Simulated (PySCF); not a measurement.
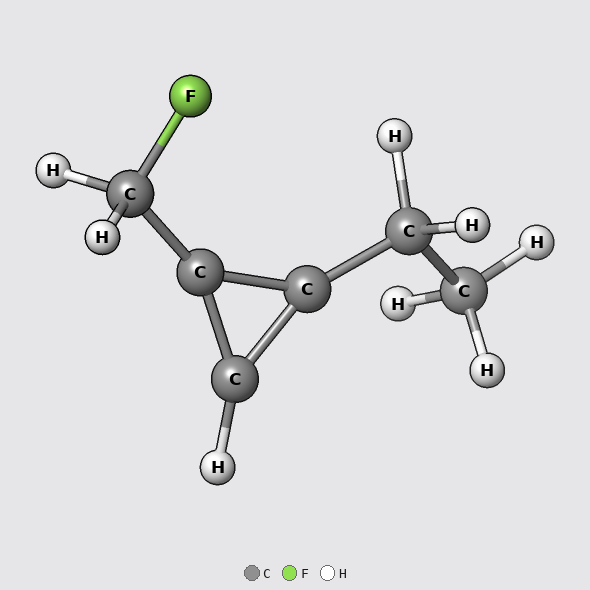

State: charge +1, singlet. Geometry: a frame of a GFN2-xTB molecular-dynamics simulation, not a minimum. Properties computed with PBE0/pcSseg-1, gas phase (PySCF 2.14.0).

Predict the main results.

The species is C6H8F(+) (`CCc1c[c+]1CF`).
- HOMO energy (Kohn–Sham orbital): −14.05 eV
- LUMO energy (Kohn–Sham orbital): −6.89 eV
- HOMO–LUMO gap: 7.16 eV

The PBE0/pcSseg-1 NMR shielding run behind this (15 atoms in its input) needed 46 s (wall time) on one thread (processor not recorded).
